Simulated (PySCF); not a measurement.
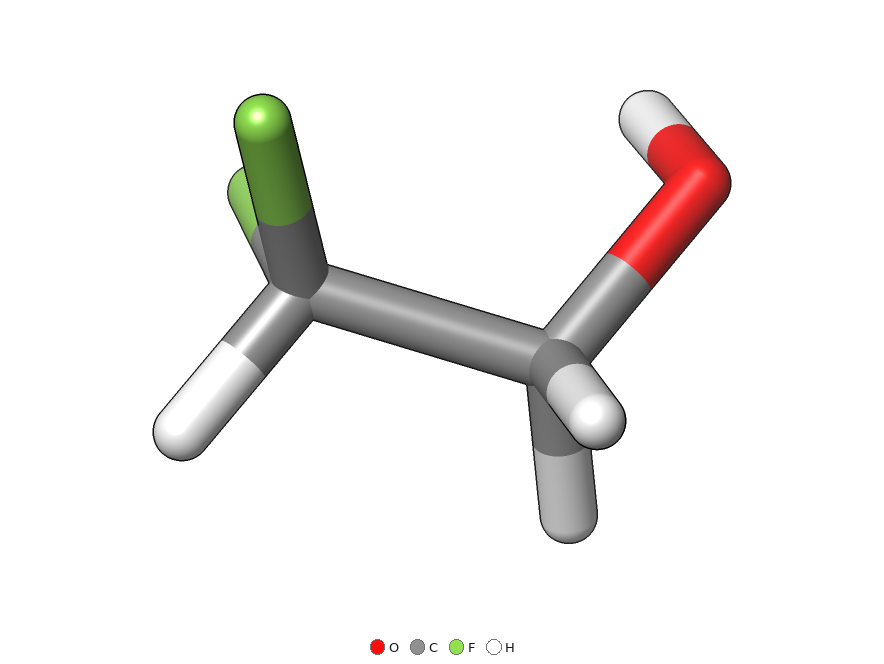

Rendered structure (stick style).

The geometry was computed by an optimisation with PBE0-D3(BJ)/def2-SVP. No frequency run is at hand to confirm it as a minimum.

What does the picture show?

It has 9 atoms: 2 carbon, 4 hydrogen, 2 fluorine and 1 oxygen (C₂H₄F₂O). SMILES: `OCC(F)F`. It has no ring. Among its groups: alcohol, C–F bond. This geometry has C1 symmetry. Coordination: 1 O bent; 2 C tetrahedral.

The PBE0-D3(BJ)/def2-SVP geometry optimisation behind this (9 atoms in its input) took 32 s of wall time on one thread (processor not recorded).
